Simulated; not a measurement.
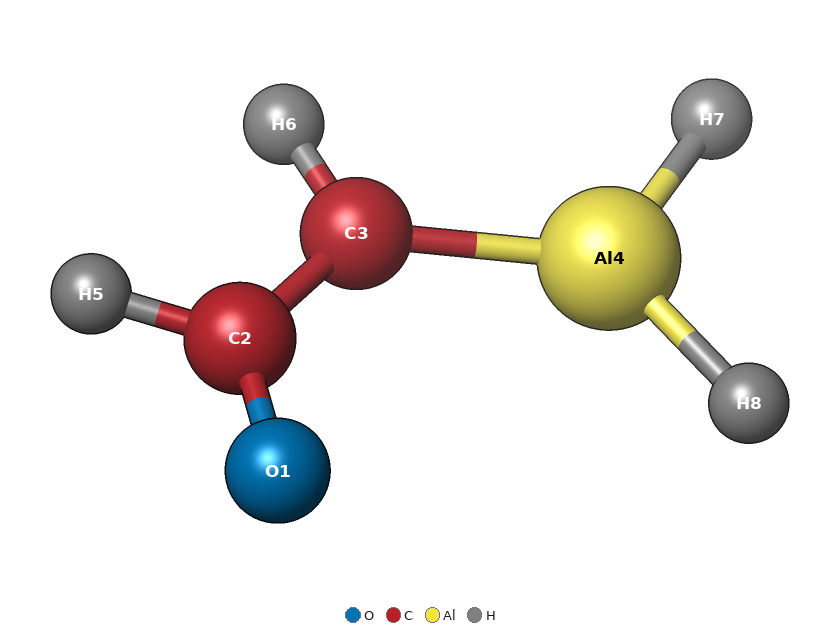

The atoms are numbered. State: charge −1, singlet. The geometry was computed by an optimisation with PBE-D4/def2-SVPD. No frequency run is at hand to confirm it as a minimum.

Which atoms are bonded, and how long are the bonds?

```
  bond  length (Å)
 O1–C2       1.259
 C2–C3       1.423
 C2–H5       1.145
C3–Al4       1.889
 C3–H6       1.110
Al4–H7       1.637
Al4–H8       1.623
```

Timing: the run behind this (8 atoms in its input) needed 32 s on 2 threads of Arm Neoverse V2. The host was shared with other jobs. The program was a development build.
